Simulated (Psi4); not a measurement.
Coordinates of C₃H₄O, SMILES C#CCO (Å):

```xyz
8

C     -0.6235     1.3913    -1.0829
C     -0.1189     0.6235    -0.3312
C      0.5140    -0.3413     0.5847
O     -0.2882    -1.4502     0.8526
H     -1.0775     2.0812    -1.7478
H      1.4726    -0.6384     0.1680
H      0.7015     0.1416     1.5340
H     -0.5119    -1.8888     0.0444
```

Unscaled harmonic wavenumbers and double-harmonic intensities, HF/pcseg-1 in Psi4, at a geometry relaxed at this level, isolated molecule. Lorentzian lines of 30 cm⁻¹ full width. Close modes add up in the curve.

Which lines are the most intense, and is the structure a minimum?

Answer. The most intense lines lie at 1202.3 cm⁻¹ (135.3 km/mol), 396.9 cm⁻¹ (95.0 km/mol) and 1549.6 cm⁻¹ (90.0 km/mol). It has no imaginary mode, so it is a minimum.

```tsv
cm⁻¹	km/mol
231.6	7.6
318.8	84.1
396.9	95.0
620.0	24.3
796.0	53.6
835.1	40.5
974.5	29.0
1085.1	23.7
1202.3	135.3
1316.0	29.1
1481.9	5.6
1549.6	90.0
1631.7	0.7
2399.1	2.7
3217.4	45.9
3303.4	16.7
3641.9	66.9
4146.9	80.4
```

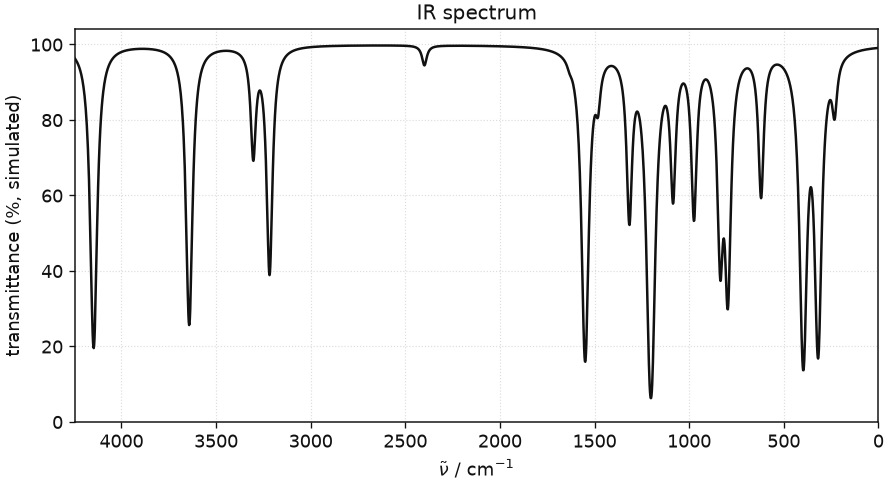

Note: double-zeta basis; Hartree-Fock puts harmonic wavenumbers well above measured bands, often by about a tenth and by far more where static correlation matters.

The Psi4 run behind this (8 atoms in its input) took 39 s of wall time on one thread of AMD EPYC 7R32 (Zen 2). The host was shared with other jobs.
